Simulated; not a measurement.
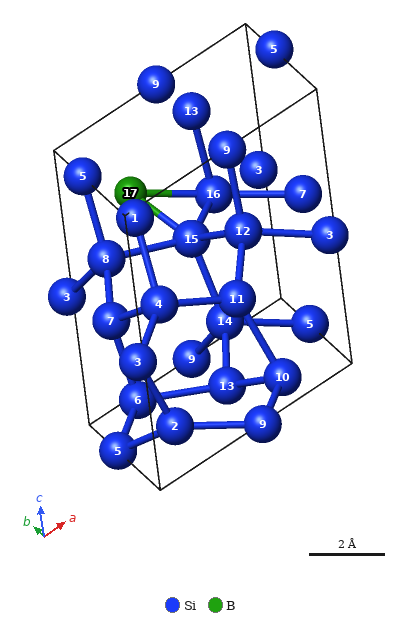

Figure 1. The structure as given in the input (ball-and-stick view of the cell of the calculation, seen slightly off an axis; atoms are numbered from 1 in the order of the input).

## Molecular dynamics of Si$_{16}$B (part 1 of 3)

Si$_{16}$B (defect cell, 17 atoms in the cell), computed with DFT PBE, scalar-relativistic, plane waves, PAW, PAW set soft_1, spin-polarised.

It belongs to a series of runs on one base structure; here: dynamics from the last frame of the run before. Figures and captions count atoms from 1; the log counts them from 0 in places.

**Input file**
```yaml
crystal:
  lattice:
    - [0.0, 5.43, 5.43]
    - [5.43, 0.0, 5.43]
    - [5.43, 5.43, 0.0]
  atoms:
    - { symbol: Si, position: [0.06278072, 0.04961419, -0.04846795] }
    - { symbol: Si, position: [0.15302077, 0.14125135, 0.12886951] }
    - { symbol: Si, position: [-0.0265001, 0.00425907, 0.47841295] }
    - { symbol: Si, position: [0.13983665, 0.0953632, 0.58959742] }
    - { symbol: Si, position: [-0.02377212, 0.51297777, 0.03287248] }
    - { symbol: Si, position: [0.1385504, 0.63307319, 0.11425355] }
    - { symbol: Si, position: [0.01423521, 0.48071487, 0.49629959] }
    - { symbol: Si, position: [0.06808502, 0.60890604, 0.66698895] }
    - { symbol: Si, position: [0.52494148, -0.02711602, 0.00468741] }
    - { symbol: Si, position: [0.68922648, 0.1046674, 0.06880819] }
    - { symbol: Si, position: [0.49916327, 0.03966842, 0.45770127] }
    - { symbol: Si, position: [0.59807756, 0.12829262, 0.63757597] }
    - { symbol: Si, position: [0.52944926, 0.47805738, 0.02277605] }
    - { symbol: Si, position: [0.593698, 0.59224325, 0.20011147] }
    - { symbol: Si, position: [0.46213737, 0.51842837, 0.5793949] }
    - { symbol: Si, position: [0.63856311, 0.65824369, 0.62668168] }
    - { symbol: B, position: [0.26771058, 0.74992987, 0.7814171], spin: 1.0 }
magnetization:
  spin_polarized: true
basis:
  ecutwfc: 420.0
kpoints:
  mp_grid: { grid: [2, 2, 2] }
hamiltonian:
  xc: pbe
  pseudopotentials: { kind: paw, paw: { folder: soft_1 } }
scf:
  occupations: { method: fermi_dirac, width: 0.05 }
  lower_state_search: "off"
md:
  timestep: 1
  n_steps: 60
  ensemble: nvt_langevin
  temperature: 1680.0
  initial_velocities: maxwell_boltzmann
  seed: 424434
  friction: 0.01
```

Run on 1 thread of AMD EPYC (Zen 3), 32 GiB of memory available, shared host.

Command:
```bash
dft run input.yaml --threads 1 --pin off --max-ram 3072MiB --backend cpu --events-out ev --progress --plain --runs-dir out
```

**What the program printed**
```
Warning: md: disabling space-group detection — thermal motion breaks the input geometry's symmetry, so no spatial operation reduces the k-mesh or symmetrises the density; time reversal is kept, so that k and −k are solved as one point where they differ and the mesh holds both, and exact exchange and, on two spinor components, a DFT+U term hold to it where the run has them: on two components no moment then forms, and a state that bears one, which a typed moment (crystal.atoms[].spin; refused beside efield: under a hybrid functional) reaches, can lie lower, under hf by electronvolts; crystal.symmetry.detect: false (a key that needs symmetry detection or time reversal refuses this as the deck is read) with time_reversal: false beside it drops time reversal too
Engine: dft, x86_64-unknown-linux-gnu
Pseudopotentials: kind: paw
Pseudopotential: Si, paw, valence charge 4, recommended cutoff 420 eV (normal), [file]
Pseudopotential: B, paw, valence charge 3, recommended cutoff 420 eV (normal), [file]
Functional definition: PBE
  parameter kappa = 0.804
  parameter beta = 0.06672455060314922
  exchange = pbe_x(kappa = kappa, mu = beta*pi^2/3)
  correlation = pbe_c(beta = beta)
Crystal: 17 atoms, lattice volume = 320.206 Å³
Basis set: ecut = 420 eV, 6231 PW (Γ), exchange–correlation on 108×108×108 points (8 copies of the dense FFT grid, shifted against one another)
Bands: 51, of which v1, the nominal top of the filled ones, is band 34 counted from 1 (33 counted from 0)
Symmetry: 1 space group operations
k-points: 8
Non-local potential: Si, projectors of the file, l = 0: 2, l = 1: 2, l = 2: 1
Non-local potential: B, projectors of the file, l = 0: 2, l = 1: 2, l = 2: 1
PAW form: soft (Blöchl's): semilocal exchange-correlation on the pseudo side does not see the compensation charge
PAW one-centre angular grid: Si, 110 points (default); XC on 64 Gauss nodes
PAW one-centre angular grid: B, 110 points (default); XC on 64 Gauss nodes
Initial density: superposition of atomic densities (chi_scale 0.1, normalization cell)
Starting moments: Σ|m| = 1 μB on 1 of 17 sites
Initial wavefunctions: pseudopotential atomic-orbital guess
Functional: x = pbe(κ = 0.804, μ = 0.2195149727645171), c = pbe(β = 0.06672455060314922)
SCF iter   1: F=—  HF=-10323.517829 eV  |F-HF|=—  |Δ(HF+E_count)|=         —  Δρ=2.39e-2 (↑2.15e-2 ↓2.39e-2)  dr2=7.28e0  dr2_m=6.53e-2  M=0.332 μB ∫|m|=0.469 μB  β_m=0.30  ethr=3.10e-3  ⟨swp⟩=8.9  Hψ=4639  notcnv=0  defer=34
preconditioner: auto → Kerker (q_TF=auto, 2.102 Å⁻¹)  [metal: Δε(μ)=0.112 eV  Ē_g=7.843 eV  σ=0.050 eV  W_gap=0.47  n_scr=58 (ndim 8)  ℏωp=17.0 eV  f_vac=0.000  D(μ)=3.16/eV (n_scr^D=14)]
spin=Collinear: Kerker preconditioning applied to the charge; magnetization (m = ρ↑ − ρ↓) channel mixes plain (no charge-response kernel on spin).
SCF iter   2: F=—  HF=-10322.860112 eV  |F-HF|=—  |Δ(HF+E_count)|=   6.58e-1  Δρ=1.80e-2 (↑1.66e-2 ↓1.80e-2)  dr2=4.06e0  dr2_m=4.60e-2  M=0.225 μB ∫|m|=0.354 μB  β_m=0.30  ethr=3.10e-3  ⟨swp⟩=1.4  Hψ=958  notcnv=0  defer=50
SCF iter   3: F=—  HF=-10322.000590 eV  |F-HF|=—  |Δ(HF+E_count)|=   8.60e-1  Δρ=5.86e-3 (↑5.86e-3 ↓3.34e-3)  dr2=2.57e-1  dr2_m=3.37e-2  M=0.160 μB ∫|m|=0.264 μB  β_m=0.30  ethr=3.10e-3  ⟨swp⟩=3.4  Hψ=1375  notcnv=0  defer=50
SCF iter   4: F=—  HF=-10322.002226 eV  |F-HF|=—  |Δ(HF+E_count)|=   1.64e-3  Δρ=3.16e-3 (↑3.16e-3 ↓2.89e-3)  dr2=4.39e-2  dr2_m=2.06e-2  M=0.121 μB ∫|m|=0.219 μB  β_m=0.30  ethr=3.83e-4  ⟨swp⟩=2.9  Hψ=1262  notcnv=0  defer=95
SCF iter   5: F=—  HF=-10322.025071 eV  |F-HF|=—  |Δ(HF+E_count)|=   2.28e-2  Δρ=2.53e-3 (↑2.24e-3 ↓2.53e-3)  dr2=1.63e-2  dr2_m=1.31e-2  M=0.096 μB ∫|m|=0.180 μB  β_m=0.30  ethr=6.55e-5  ⟨swp⟩=1.9  Hψ=1051  notcnv=0  defer=91
SCF iter   6: F=—  HF=-10322.045218 eV  |F-HF|=—  |Δ(HF+E_count)|=   2.01e-2  Δρ=1.71e-3 (↑1.70e-3 ↓1.71e-3)  dr2=6.13e-4  dr2_m=8.43e-3  M=0.077 μB ∫|m|=0.149 μB  β_m=0.30  ethr=2.43e-5  ⟨swp⟩=2.0  Hψ=1377  notcnv=0  defer=91
SCF iter   7: F=—  HF=-10322.051544 eV  |F-HF|=—  |Δ(HF+E_count)|=   6.33e-3  Δρ=1.37e-3 (↑1.37e-3 ↓1.37e-3)  dr2=2.43e-4  dr2_m=5.44e-3  M=0.062 μB ∫|m|=0.123 μB  β_m=0.30  ethr=9.14e-7  ⟨swp⟩=2.1  Hψ=1312  notcnv=0  defer=88
SCF iter   8: F=—  HF=-10322.055644 eV  |F-HF|=—  |Δ(HF+E_count)|=   4.10e-3  Δρ=1.11e-3 (↑1.11e-3 ↓1.08e-3)  dr2=2.60e-5  dr2_m=3.50e-3  M=0.050 μB ∫|m|=0.102 μB  β_m=0.30  ethr=3.63e-7  ⟨swp⟩=2.4  Hψ=1291  notcnv=0  defer=88
Mixer restart at iter 8: flushing history
spin-set hold released at iteration 8 (site moments contracting): the magnetisation degrees of freedom join the quasi-Newton model from the next iteration; the mixer history was flushed
SCF iter   9: F=—  HF=-10322.058240 eV  |F-HF|=—  |Δ(HF+E_count)|=   2.60e-3  Δρ=8.84e-4 (↑8.84e-4 ↓8.73e-4)  dr2=1.40e-5  dr2_m=2.26e-3  M=0.041 μB ∫|m|=0.084 μB  β_m=0.54  ethr=3.88e-8  ⟨swp⟩=3.1  Hψ=1791  notcnv=0  defer=88
SCF iter  10: F=—  HF=-10322.062913 eV  |F-HF|=—  |Δ(HF+E_count)|=   4.67e-3  Δρ=1.74e-4 (↑1.74e-4 ↓1.67e-4)  dr2=2.01e-6  dr2_m=8.53e-5  M=0.010 μB ∫|m|=0.022 μB  β_m=0.79  ethr=2.09e-8  ⟨swp⟩=4.0  Hψ=2123  notcnv=0  defer=88
SCF iter  11: F=—  HF=-10322.063100 eV  |F-HF|=—  |Δ(HF+E_count)|=   1.86e-4  Δρ=2.23e-5 (↑2.19e-5 ↓2.23e-5)  dr2=2.97e-7  dr2_m=1.42e-6  M=0.002 μB ∫|m|=0.005 μB  β_m=0.90  ethr=3.00e-9  ⟨swp⟩=3.9  Hψ=1927  notcnv=0  defer=87
iter 12 did not close the SCF: its close was put off for a magnetic moment that had not settled (scf_convergence_deferred on its scf_iter line)
SCF iter  12: F=-10322.063105 eV  HF=-10322.063105 eV  |F-HF|=9.27e-8  |Δ(HF+E_count)|=   5.54e-6  Δρ=4.38e-6 (↑3.95e-6 ↓4.38e-6)  dr2=6.05e-8  dr2_m=4.58e-8  M=0.000 μB ∫|m|=0.001 μB  β_m=0.95  ethr=1.49e-10  ⟨swp⟩=5.8  Hψ=3036  notcnv=0
iter 13 did not close the SCF: its close was put off for a magnetic moment that had not settled (scf_convergence_deferred on its scf_iter line)
SCF iter  13: F=-10322.063105 eV  HF=-10322.063105 eV  |F-HF|=7.50e-9  |Δ(HF+E_count)|=   1.90e-7  Δρ=1.31e-6 (↑1.31e-6 ↓1.31e-6)  dr2=1.00e-8  dr2_m=4.35e-9  M=0.000 μB ∫|m|=0.000 μB  β_m=0.97  ethr=9.03e-11  ⟨swp⟩=2.7  Hψ=2739  notcnv=0
iter 14 did not close the SCF: its close was put off for a magnetic moment that had not settled (scf_convergence_deferred on its scf_iter line)
SCF iter  14: F=-10322.063105 eV  HF=-10322.063105 eV  |F-HF|=2.53e-10  |Δ(HF+E_count)|=   1.94e-8  Δρ=2.92e-7 (↑2.74e-7 ↓2.92e-7)  dr2=9.47e-10  dr2_m=1.59e-10  M=0.000 μB ∫|m|=0.000 μB  β_m=0.99  ethr=1.50e-11  ⟨swp⟩=1.8  Hψ=2244  notcnv=0
SCF iter  15: F=-10322.063105 eV  HF=-10322.063105 eV  |F-HF|=1.82e-11  |Δ(HF+E_count)|=  7.99e-10  Δρ=7.75e-8 (↑7.75e-8 ↓7.57e-8)  dr2=1.18e-10  dr2_m=9.25e-12  M=-0.000 μB ∫|m|=0.000 μB  ethr=1.41e-12  ⟨swp⟩=1.0  Hψ=2150  notcnv=0
WARN: the starting moments were not kept: the SCF closed with an absolute magnetisation of 1.1e-5 μB, where they sum to 1 μB in size (1 site). That is at most 0.1 of that sum. Measured as dr2_m measures the in/out step, that magnetisation stands 3.2e-12 eV from none, at or under the dr2_threshold of 1.0e-7 eV: it is no larger than a step whose dr2_m would equal this threshold. The system may hold no moment; this SCF shows only that its start led to no more than that. To try another start: raise the starting moments (crystal.atoms[].spin, magnetization.per_species, magnetization.initial_magnetization, or on a non-collinear deck that types none of these the spinor_matrix: blocks that start its atoms; where the total moment is fixed, keep their sum and leave initial_magnetization as it is; typed ones take the place of any that the run laid by itself, positive ones on a crystal's lanthanoids without a Hubbard term where scf.initial_density.shell_occupations: [] is typed) or, if the notice of its spin-set hold's release reads "site moments contracting" or "site moments show no strong build", lengthen the hold (scf.mixing.spin_hold: { on: { confirm: 4 } }). Each may lead to a state that holds a moment. A second SCF, from the converged charge density, with the starting moments and any scf.initial_density.shell_occupations laid on it anew, would have followed, and was not run: the deck does not ask for one (magnetization.retry_lost_moments is false, the default). To let it run, set magnetization.retry_lost_moments: true and run the deck again, where that key's refused combinations let it; where memory then withholds it, that run's warning says so.
SCF 1 converged in 15 iterations: F = -10322.063105 eV  dr2 = 1.18e-10
  greatest PAW one-centre occupation: 0.648 electrons in one spin orbital (limit 2), on the Si atom at site 6 (counted from 0), in its partial waves of l = 0
md step     0: t =     0.00 fs  T =  1581.2 K  F+E_penalty+E_count = -10322.06310545 eV  E_kin = 3.474509 eV  (15 SCF iters)
Initial density: handed on by an earlier stage of this run
Starting moments: Σ|m| = 1 μB on 1 of 17 sites; this step starts from the density that it was given
Initial wavefunctions: those handed on with the density
iter 1 solved again at ethr=7.10e-6 eV; its pass at ethr=3.10e-3 eV (dr2=4.76e-3 eV) is discarded
SCF iter   1: F=—  HF=-10322.108917 eV  |F-HF|=—  |Δ(HF+E_count)|=         —  Δρ=5.95e-4 (↑5.42e-4 ↓5.95e-4)  dr2=5.84e-3  dr2_m=5.46e-5  M=0.000 μB ∫|m|=0.009 μB  β_m=0.30  ethr=7.10e-6  ⟨swp⟩=4.1  Hψ=4099  notcnv=0
preconditioner: auto → Kerker (q_TF=auto, 2.102 Å⁻¹)  [metal: Δε(μ)=0.079 eV  Ē_g=7.733 eV  σ=0.050 eV  W_gap=0.37  n_scr=58 (ndim 8)  ℏωp=17.0 eV  f_vac=0.000  D(μ)=3.37/eV (n_scr^D=14)]
spin=Collinear: Kerker preconditioning applied to the charge; magnetization (m = ρ↑ − ρ↓) channel mixes plain (no charge-response kernel on spin).
SCF iter   2: F=—  HF=-10322.108286 eV  |F-HF|=—  |Δ(HF+E_count)|=   6.31e-4  Δρ=4.33e-4 (↑3.94e-4 ↓4.33e-4)  dr2=2.92e-3  dr2_m=3.25e-5  M=0.000 μB ∫|m|=0.008 μB  β_m=0.65  ethr=7.10e-6  ⟨swp⟩=1.0  Hψ=816  notcnv=0
SCF iter   3: F=—  HF=-10322.107751 eV  |F-HF|=—  |Δ(HF+E_count)|=   5.35e-4  Δρ=5.44e-5 (↑5.44e-5 ↓4.80e-5)  dr2=3.45e-5  dr2_m=1.88e-6  M=0.000 μB ∫|m|=0.003 μB  β_m=0.73  ethr=4.36e-6  ⟨swp⟩=2.7  Hψ=1221  notcnv=0
[...]
the starting moments were not kept: the SCF closed with an absolute magnetisation of 6.9e-6 μB, where they sum to 1 μB in size (1 site). That is at most 0.1 of that sum. Measured as dr2_m measures the in/out step, that magnetisation stands 3.0e-12 eV from none, at or under the dr2_threshold of 1.0e-7 eV: it is no larger than a step whose dr2_m would equal this threshold.
md step     1: t =     1.00 fs  T =  1577.3 K  F+E_penalty+E_count = -10322.10771973 eV  E_kin = 3.466093 eV  (8 SCF iters)
[... from here on the SCF iterations and repeated set-up lines of each step are left out, up to the last step ...]
md step     2: t =     2.00 fs  T =  1642.9 K  F+E_penalty+E_count = -10322.13194459 eV  E_kin = 3.610238 eV  (7 SCF iters)
md step     3: t =     3.00 fs  T =  1714.0 K  F+E_penalty+E_count = -10322.13799326 eV  E_kin = 3.766430 eV  (8 SCF iters)
md step     4: t =     4.00 fs  T =  1683.0 K  F+E_penalty+E_count = -10322.12246396 eV  E_kin = 3.698176 eV  (8 SCF iters)
md step     5: t =     5.00 fs  T =  1658.0 K  F+E_penalty+E_count = -10322.09063431 eV  E_kin = 3.643334 eV  (8 SCF iters)
md step     6: t =     6.00 fs  T =  1773.4 K  F+E_penalty+E_count = -10322.04388105 eV  E_kin = 3.896827 eV  (7 SCF iters)
md step     7: t =     7.00 fs  T =  1795.1 K  F+E_penalty+E_count = -10321.97488689 eV  E_kin = 3.944518 eV  (7 SCF iters)
md step     8: t =     8.00 fs  T =  1687.7 K  F+E_penalty+E_count = -10321.88956525 eV  E_kin = 3.708691 eV  (7 SCF iters)
md step     9: t =     9.00 fs  T =  1667.9 K  F+E_penalty+E_count = -10321.79622474 eV  E_kin = 3.665009 eV  (7 SCF iters)
md step    10: t =    10.00 fs  T =  1609.5 K  F+E_penalty+E_count = -10321.69141464 eV  E_kin = 3.536773 eV  (7 SCF iters)
md step    11: t =    11.00 fs  T =  1493.1 K  F+E_penalty+E_count = -10321.57213045 eV  E_kin = 3.280874 eV  (7 SCF iters)
md step    12: t =    12.00 fs  T =  1352.5 K  F+E_penalty+E_count = -10321.44290495 eV  E_kin = 2.971961 eV  (7 SCF iters)
md step    13: t =    13.00 fs  T =  1344.3 K  F+E_penalty+E_count = -10321.31193393 eV  E_kin = 2.953904 eV  (7 SCF iters)
md step    14: t =    14.00 fs  T =  1245.7 K  F+E_penalty+E_count = -10321.18176247 eV  E_kin = 2.737434 eV  (8 SCF iters)
md step    15: t =    15.00 fs  T =  1258.0 K  F+E_penalty+E_count = -10321.05559632 eV  E_kin = 2.764343 eV  (8 SCF iters)
md step    16: t =    16.00 fs  T =  1088.0 K  F+E_penalty+E_count = -10320.93221400 eV  E_kin = 2.390694 eV  (8 SCF iters)
md step    17: t =    17.00 fs  T =  1054.7 K  F+E_penalty+E_count = -10320.80700103 eV  E_kin = 2.317588 eV  (7 SCF iters)
md step    18: t =    18.00 fs  T =  1075.6 K  F+E_penalty+E_count = -10320.68839666 eV  E_kin = 2.363564 eV  (7 SCF iters)
md step    19: t =    19.00 fs  T =  1030.1 K  F+E_penalty+E_count = -10320.57831591 eV  E_kin = 2.263645 eV  (7 SCF iters)
md step    20: t =    20.00 fs  T =  1018.3 K  F+E_penalty+E_count = -10320.47925496 eV  E_kin = 2.237592 eV  (8 SCF iters)
md step    21: t =    21.00 fs  T =   906.7 K  F+E_penalty+E_count = -10320.40242099 eV  E_kin = 1.992396 eV  (8 SCF iters)
md step    22: t =    22.00 fs  T =   969.7 K  F+E_penalty+E_count = -10320.35229433 eV  E_kin = 2.130842 eV  (8 SCF iters)
md step    23: t =    23.00 fs  T =  1064.7 K  F+E_penalty+E_count = -10320.32809962 eV  E_kin = 2.339566 eV  (6 SCF iters)
md step    24: t =    24.00 fs  T =  1036.9 K  F+E_penalty+E_count = -10320.32211100 eV  E_kin = 2.278556 eV  (6 SCF iters)
md step    25: t =    25.00 fs  T =   965.2 K  F+E_penalty+E_count = -10320.33395639 eV  E_kin = 2.120935 eV  (6 SCF iters)
md step    26: t =    26.00 fs  T =   963.9 K  F+E_penalty+E_count = -10320.36186626 eV  E_kin = 2.118037 eV  (6 SCF iters)
md step    27: t =    27.00 fs  T =   979.7 K  F+E_penalty+E_count = -10320.39063092 eV  E_kin = 2.152826 eV  (7 SCF iters)
md step    28: t =    28.00 fs  T =  1050.7 K  F+E_penalty+E_count = -10320.41900723 eV  E_kin = 2.308869 eV  (7 SCF iters)
md step    29: t =    29.00 fs  T =  1036.8 K  F+E_penalty+E_count = -10320.45188146 eV  E_kin = 2.278236 eV  (7 SCF iters)
md step    30: t =    30.00 fs  T =  1107.1 K  F+E_penalty+E_count = -10320.48869020 eV  E_kin = 2.432728 eV  (7 SCF iters)
md step    31: t =    31.00 fs  T =  1100.4 K  F+E_penalty+E_count = -10320.52940302 eV  E_kin = 2.418068 eV  (7 SCF iters)
md step    32: t =    32.00 fs  T =  1155.3 K  F+E_penalty+E_count = -10320.56660857 eV  E_kin = 2.538624 eV  (8 SCF iters)
md step    33: t =    33.00 fs  T =  1231.1 K  F+E_penalty+E_count = -10320.60315850 eV  E_kin = 2.705139 eV  (8 SCF iters)
md step    34: t =    34.00 fs  T =  1270.7 K  F+E_penalty+E_count = -10320.64547401 eV  E_kin = 2.792240 eV  (8 SCF iters)
md step    35: t =    35.00 fs  T =  1300.1 K  F+E_penalty+E_count = -10320.68494995 eV  E_kin = 2.856849 eV  (8 SCF iters)
md step    36: t =    36.00 fs  T =  1298.9 K  F+E_penalty+E_count = -10320.71938775 eV  E_kin = 2.854145 eV  (8 SCF iters)
md step    37: t =    37.00 fs  T =  1303.4 K  F+E_penalty+E_count = -10320.74888742 eV  E_kin = 2.864215 eV  (9 SCF iters)
md step    38: t =    38.00 fs  T =  1352.3 K  F+E_penalty+E_count = -10320.77095831 eV  E_kin = 2.971493 eV  (9 SCF iters)
md step    39: t =    39.00 fs  T =  1404.9 K  F+E_penalty+E_count = -10320.78463567 eV  E_kin = 3.087193 eV  (8 SCF iters)
md step    40: t =    40.00 fs  T =  1476.2 K  F+E_penalty+E_count = -10320.79016798 eV  E_kin = 3.243835 eV  (8 SCF iters)
md step    41: t =    41.00 fs  T =  1500.9 K  F+E_penalty+E_count = -10320.78984374 eV  E_kin = 3.298143 eV  (10 SCF iters)
md step    42: t =    42.00 fs  T =  1584.1 K  F+E_penalty+E_count = -10320.78183398 eV  E_kin = 3.480833 eV  (9 SCF iters)
md step    43: t =    43.00 fs  T =  1591.9 K  F+E_penalty+E_count = -10320.76775500 eV  E_kin = 3.498173 eV  (9 SCF iters)
md step    44: t =    44.00 fs  T =  1653.1 K  F+E_penalty+E_count = -10320.75035107 eV  E_kin = 3.632609 eV  (7 SCF iters)
md step    45: t =    45.00 fs  T =  1703.0 K  F+E_penalty+E_count = -10320.72031641 eV  E_kin = 3.742108 eV  (9 SCF iters)
md step    46: t =    46.00 fs  T =  1598.8 K  F+E_penalty+E_count = -10320.68361682 eV  E_kin = 3.513223 eV  (9 SCF iters)
md step    47: t =    47.00 fs  T =  1643.8 K  F+E_penalty+E_count = -10320.64989578 eV  E_kin = 3.612070 eV  (9 SCF iters)
preconditioner: auto → Res
[...]
preconditioner: auto → Kerker (q_TF=auto, 2.102 Å⁻¹)  [metal: Δε(μ)=0.071 eV  Ē_g=7.697 eV  σ=0.050 eV  W_gap=0.32  n_scr=58 (ndim 8)  ℏωp=17.0 eV  f_vac=0.000  D(μ)=4.99/eV (n_scr^D=26)]
spin=Collinear: Kerker preconditioning applied to the charge; magnetization (m = ρ↑ − ρ↓) channel mixes plain (no charge-response kernel on spin).
SCF iter   2: F=—  HF=-10319.990746 eV  |F-HF|=—  |Δ(HF+E_count)|=   7.08e-4  Δρ=4.10e-4 (↑3.88e-4 ↓4.10e-4)  dr2=2.78e-3  dr2_m=1.02e-5  M=-0.001 μB ∫|m|=0.004 μB  β_m=0.65  ethr=7.40e-6  ⟨swp⟩=1.0  Hψ=816  notcnv=0
SCF iter   3: F=—  HF=-10319.990129 eV  |F-HF|=—  |Δ(HF+E_count)|=   6.17e-4  Δρ=4.67e-5 (↑4.65e-5 ↓4.67e-5)  dr2=2.41e-5  dr2_m=5.02e-7  M=-0.000 μB ∫|m|=0.002 μB  β_m=0.71  ethr=4.15e-6  ⟨swp⟩=2.8  Hψ=1315  notcnv=0
SCF iter   4: F=—  HF=-10319.990100 eV  |F-HF|=—  |Δ(HF+E_count)|=   2.92e-5  Δρ=1.57e-5 (↑1.57e-5 ↓1.52e-5)  dr2=3.12e-6  dr2_m=9.69e-8  M=-0.000 μB ∫|m|=0.001 μB  β_m=0.85  ethr=3.60e-8  ⟨swp⟩=2.4  Hψ=1349  notcnv=0
SCF iter   5: F=—  HF=-10319.990101 eV  |F-HF|=—  |Δ(HF+E_count)|=   7.71e-7  Δρ=3.21e-6 (↑3.21e-6 ↓3.05e-6)  dr2=2.03e-7  dr2_m=7.09e-9  M=-0.000 μB ∫|m|=0.000 μB  β_m=0.93  ethr=4.65e-9  ⟨swp⟩=2.4  Hψ=1346  notcnv=0
iter 6 did not close the SCF: its close was put off for a magnetic moment that had not settled (scf_convergence_deferred on its scf_iter line)
SCF iter   6: F=-10319.990101 eV  HF=-10319.990101 eV  |F-HF|=8.55e-10  |Δ(HF+E_count)|=   7.99e-8  Δρ=9.42e-7 (↑8.78e-7 ↓9.42e-7)  dr2=1.97e-8  dr2_m=5.31e-10  M=-0.000 μB ∫|m|=0.000 μB  β_m=0.96  ethr=1.49e-10  ⟨swp⟩=4.1  Hψ=2326  notcnv=0
SCF iter   7: F=-10319.990101 eV  HF=-10319.990101 eV  |F-HF|=2.26e-10  |Δ(HF+E_count)|=   7.71e-9  Δρ=1.96e-7 (↑1.92e-7 ↓1.96e-7)  dr2=9.92e-10  dr2_m=8.82e-12  M=-0.000 μB ∫|m|=0.000 μB  ethr=2.94e-11  ⟨swp⟩=1.7  Hψ=2295  notcnv=0
the starting moments were not kept: the SCF closed with an absolute magnetisation of 1.7e-5 μB, where they sum to 1 μB in size (1 site). That is at most 0.1 of that sum. Measured as dr2_m measures the in/out step, that magnetisation stands 7.2e-12 eV from none, at or under the dr2_threshold of 1.0e-7 eV: it is no larger than a step whose dr2_m would equal this threshold.
SCF 61 converged in 7 iterations: F = -10319.990101 eV  dr2 = 9.92e-10
md step    60: t =    60.00 fs  T =  1238.1 K  F+E_penalty+E_count = -10319.99010076 eV  E_kin = 2.720559 eV  (7 SCF iters)
```

Time and hardware: the PBE dynamics run behind this (17 atoms in its input) took 18 min of wall time on one thread of AMD EPYC 7R43 (Zen 3). The machine was shared, so the time is rough. The program was a development build.
